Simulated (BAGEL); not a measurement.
# C2H6BFO (SMILES COB(C)F): HF/6-31G(d) (density fitting with cc-pvqz-jkfit, spherical functions)

Aim: the vertical singlet–triplet gap of C2H6BFO at HF/6-31G* (density fitting with cc-pvqz-jkfit, spherical functions), from 2 runs. 

The calculation is run with BAGEL 1.2.2.

1 further run of the same task is left out (set aside as unsound or not needed).

**1. Starting point**

C2H6BFO has 11 atoms, charge 0, and is taken as a singlet. SMILES: `COB(C)F`. The coordinates come from a PBE0-D4/def2-TZVP relaxation. This is one conformer, not always the lowest.

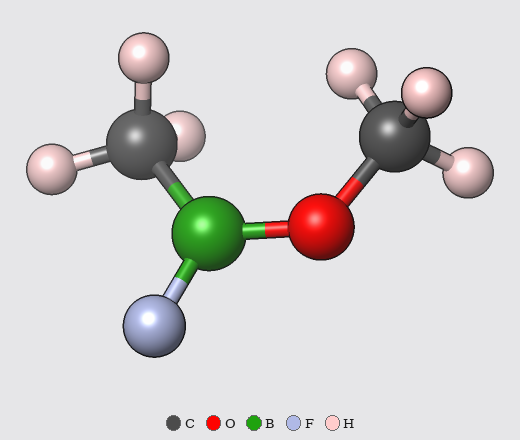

The structure, seen from a chosen angle (carbon dark grey, oxygen red, boron green, fluorine light blue, hydrogen pink).

**2. A single-point energy at HF/6-31G(d) (density fitting with cc-pvqz-jkfit, spherical functions)**

hf.json reads:

```json
{ "bagel" : [

{
  "title" : "molecule",
  "basis" : "6-31gs.json",
  "df_basis" : "cc-pvqz-jkfit",
  "angstrom" : true,
  "geometry" : [
    { "atom" : "C", "xyz" : [   -1.364400,    0.711100,    0.538500 ] },
    { "atom" : "O", "xyz" : [   -0.241000,    1.227800,   -0.135300 ] },
    { "atom" : "B", "xyz" : [    0.818600,    0.482700,   -0.508900 ] },
    { "atom" : "C", "xyz" : [    0.993200,   -1.057900,   -0.270600 ] },
    { "atom" : "F", "xyz" : [    1.779200,    1.165200,   -1.136000 ] },
    { "atom" : "H", "xyz" : [   -1.458500,    1.207100,    1.506900 ] },
    { "atom" : "H", "xyz" : [   -2.259100,    0.924300,   -0.050000 ] },
    { "atom" : "H", "xyz" : [   -1.294000,   -0.367700,    0.698100 ] },
    { "atom" : "H", "xyz" : [    0.947600,   -1.307000,    0.794000 ] },
    { "atom" : "H", "xyz" : [    1.947400,   -1.412800,   -0.660100 ] },
    { "atom" : "H", "xyz" : [    0.196300,   -1.629800,   -0.756000 ] }
  ]
},
{
  "title" : "hf"
},
{
  "title" : "print",
  "file" : "orbitals.molden",
  "orbitals" : true
}

]}
```

The basis set 6-31G* is read from a file made from the Basis Set Exchange's data (not shown).

Launch:

```bash
$ BAGEL_NUM_THREADS=1 BAGEL hf.json > hf.out
```

The program printed:

```text
* using 1 threads per process

  ===============================================================
  ===============================================================

  *** Geometry ***

  { "atom" : "C", "xyz" : [     -2.578342,      1.343784,      1.017618 ] },
  { "atom" : "O", "xyz" : [     -0.455424,      2.320206,     -0.255680 ] },
  { "atom" : "B", "xyz" : [      1.546930,      0.912171,     -0.961682 ] },
  { "atom" : "C", "xyz" : [      1.876876,     -1.999141,     -0.511360 ] },
  { "atom" : "F", "xyz" : [      3.362201,      2.201909,     -2.146729 ] },
  { "atom" : "H", "xyz" : [     -2.756166,      2.281088,      2.847628 ] },
  { "atom" : "H", "xyz" : [     -4.269080,      1.746674,     -0.094486 ] },
  { "atom" : "H", "xyz" : [     -2.445306,     -0.694852,      1.319218 ] },
  { "atom" : "H", "xyz" : [      1.790704,     -2.469872,      1.500443 ] },
  { "atom" : "H", "xyz" : [      3.680053,     -2.669805,     -1.247408 ] },
  { "atom" : "H", "xyz" : [      0.370953,     -3.079876,     -1.428633 ] },

  Number of auxiliary basis functions:      836

  Since a DF basis is specified, we compute 2- and 3-index integrals:
    o Being stored without compression. Storage requirement is 0.045 GB

  Number of basis functions:       82
  Number of electrons      :       40

    * METHOD: MOLECULE                             0.86

  *** RHF ***

  === Nuclear Repulsion ===
   171.5852488724

      * DIIS with orbital gradients will be used.

  === RHF iteration (6-31gs.json) ===
      0       -278.10900429          0.02039503           0.14
      1       -278.27071323          0.01176160           0.14
      2       -278.32712406          0.00169674           0.14
      3       -278.32876055          0.00044313           0.13
      4       -278.32886892          0.00009107           0.14
      5       -278.32887421          0.00003192           0.14
      6       -278.32887477          0.00001092           0.14
      7       -278.32887487          0.00000221           0.14
      8       -278.32887487          0.00000090           0.14
      9       -278.32887487          0.00000036           0.13
     10       -278.32887488          0.00000012           0.14
     11       -278.32887488          0.00000005           0.14
     12       -278.32887488          0.00000002           0.14
     13       -278.32887488          0.00000001           0.14
    * SCF iteration converged.

    * Permanent dipole moment:
           (    0.720463,     0.766450,    -0.523003) a.u.

    * METHOD: HF                                   2.22

    * METHOD: PRINT                                0.02

  ===============================================================
```

It took 3.3 s on 1 thread of Arm Neoverse V1, shared host; peak memory 0.17 GiB.

**3. The triplet, same level**

input.json reads:

```json
{ "bagel": [

{
  "title": "molecule",
  "basis": "6-31gs.json",
  "df_basis": "cc-pvqz-jkfit",
  "angstrom": true,
  "geometry": [
    { "atom": "C", "xyz": [   -1.364400,    0.711100,    0.538500 ] },
    { "atom": "O", "xyz": [   -0.241000,    1.227800,   -0.135300 ] },
    { "atom": "B", "xyz": [    0.818600,    0.482700,   -0.508900 ] },
    { "atom": "C", "xyz": [    0.993200,   -1.057900,   -0.270600 ] },
    { "atom": "F", "xyz": [    1.779200,    1.165200,   -1.136000 ] },
    { "atom": "H", "xyz": [   -1.458500,    1.207100,    1.506900 ] },
    { "atom": "H", "xyz": [   -2.259100,    0.924300,   -0.050000 ] },
    { "atom": "H", "xyz": [   -1.294000,   -0.367700,    0.698100 ] },
    { "atom": "H", "xyz": [    0.947600,   -1.307000,    0.794000 ] },
    { "atom": "H", "xyz": [    1.947400,   -1.412800,   -0.660100 ] },
    { "atom": "H", "xyz": [    0.196300,   -1.629800,   -0.756000 ] }
  ]
},
{ "title": "uhf", "nopen": 2 },
{ "title": "print", "file": "orbitals.molden", "orbitals": true }

]}
```

The basis set 6-31G* is read from a file made from the Basis Set Exchange's data (not shown).

Launch:

```bash
$ BAGEL_NUM_THREADS=1 BAGEL input.json > input.out
```

The program printed:

```text
* using 1 threads per process

  ===============================================================
  ===============================================================

  *** Geometry ***

  { "atom" : "C", "xyz" : [     -2.578342,      1.343784,      1.017618 ] },
  { "atom" : "O", "xyz" : [     -0.455424,      2.320206,     -0.255680 ] },
  { "atom" : "B", "xyz" : [      1.546930,      0.912171,     -0.961682 ] },
  { "atom" : "C", "xyz" : [      1.876876,     -1.999141,     -0.511360 ] },
  { "atom" : "F", "xyz" : [      3.362201,      2.201909,     -2.146729 ] },
  { "atom" : "H", "xyz" : [     -2.756166,      2.281088,      2.847628 ] },
  { "atom" : "H", "xyz" : [     -4.269080,      1.746674,     -0.094486 ] },
  { "atom" : "H", "xyz" : [     -2.445306,     -0.694852,      1.319218 ] },
  { "atom" : "H", "xyz" : [      1.790704,     -2.469872,      1.500443 ] },
  { "atom" : "H", "xyz" : [      3.680053,     -2.669805,     -1.247408 ] },
  { "atom" : "H", "xyz" : [      0.370953,     -3.079876,     -1.428633 ] },

  Number of auxiliary basis functions:      836

  Since a DF basis is specified, we compute 2- and 3-index integrals:
    o Being stored without compression. Storage requirement is 0.045 GB

  Number of basis functions:       82
  Number of electrons      :       40

    * METHOD: MOLECULE                             0.84

  *** Open-shell HF ***

  === Nuclear Repulsion ===
   171.5852488724

      * DIIS with orbital gradients will be used.

  === UHF iteration (6-31gs.json) ===
      0       -277.66076155          0.04387640           0.26
      1       -277.88150475          0.03074152           0.26
      2       -277.96930601          0.01854554           0.27
      3       -278.02108900          0.00456197           0.26
      4       -278.03398739          0.00230504           0.26
      5       -278.03753894          0.00078685           0.26
      6       -278.03784400          0.00017566           0.25
      7       -278.03787273          0.00005651           0.26
      8       -278.03787765          0.00002468           0.27
      9       -278.03788047          0.00001943           0.27
[... 16 lines of this table left out ...]
     26       -278.03788518          0.00000006           0.27
     27       -278.03788518          0.00000003           0.27
     28       -278.03788518          0.00000002           0.26
     29       -278.03788518          0.00000001           0.26
    * SCF iteration converged.

    * S^2 (UHF) is 2.0219

    * Permanent dipole moment:
           (    2.420809,    -0.275363,    -1.157510) a.u.

    * METHOD: UHF                                  8.16

    * METHOD: PRINT                                0.01

  ===============================================================
```

Run time: 9.3 s. Hardware: 1 thread of Arm Neoverse V1, shared host; peak memory 0.17 GiB.

**4. Outcome**

Level: HF/6-31G* (density fitting with cc-pvqz-jkfit, spherical functions).

| quantity | value |
| --- | --- |
| singlet: total energy | -278.32887 Eh |
| singlet: dipole moment | 2.99 D |
| singlet: HOMO energy | -12.82 eV |
| singlet: LUMO energy | 5.49 eV |
| singlet: HOMO–LUMO gap | 18.31 eV |
| triplet: total energy | -278.03789 Eh |
| triplet: dipole moment | 6.86 D |
| triplet: ⟨S²⟩ | 2.022 |
| vertical energy of the triplet above the singlet | 7.918 eV |

**Reading.** At this shape the triplet lies 7.92 eV (183 kcal/mol) above the singlet.
